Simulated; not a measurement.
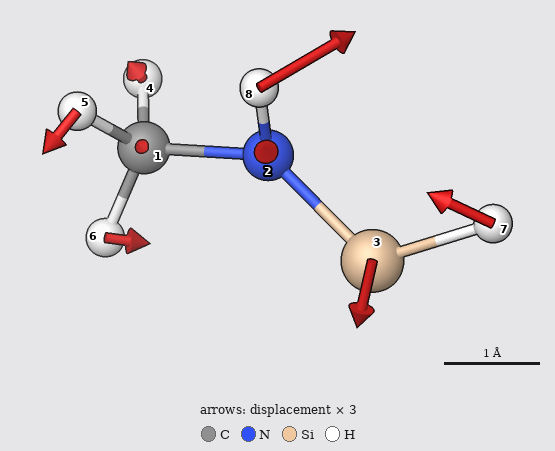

This is a relaxation of CH5NSi. The starting structure is drawn; red arrows show the displacements, magnified 3 times. The two geometries are superimposed by the best rigid fit.

A ball-and-stick model, seen at a tilt.

Method: RKS PBE-D4/def2-SVP. Settings: force threshold 0.03 eV/Å; at most 250 steps.

> What did the optimiser do to the structure, and how much energy did it gain?

H8 moves most after the best rigid fit: 0.42 Å. By element the largest moves are H 0.42 Å, Si 0.27 Å, N 0.12 Å, C 0.05 Å. Among the contacts that change: N2–Si3 1.580 → 1.741 Å, Si3–H7 1.475 → 1.554 Å, C1–N2 1.423 → 1.453 Å, C1–H4 1.097 → 1.113 Å. Bond angles that change, for instance: N2–Si3–H7 118.4° → 93.0°, C1–N2–H8 98.9° → 113.0°, C1–N2–Si3 137.4° → 125.7°. After 6 accepted moves (7 points after the start) the energy has fallen by 1.445 eV. The largest force component goes from 5.3 to 0.0064 eV/Å. The line search rejected the trial step at point 6 of the run, counted from 0.

Cost: the run behind this (8 atoms in its input) took 3.1 s of wall time on 2 threads of AMD EPYC 9R45. The command was `dft run in.yaml --threads 2 --pin off --events-out ev --progress --plain --max-ram 4352MiB`. The host was shared, and the program was a development build.
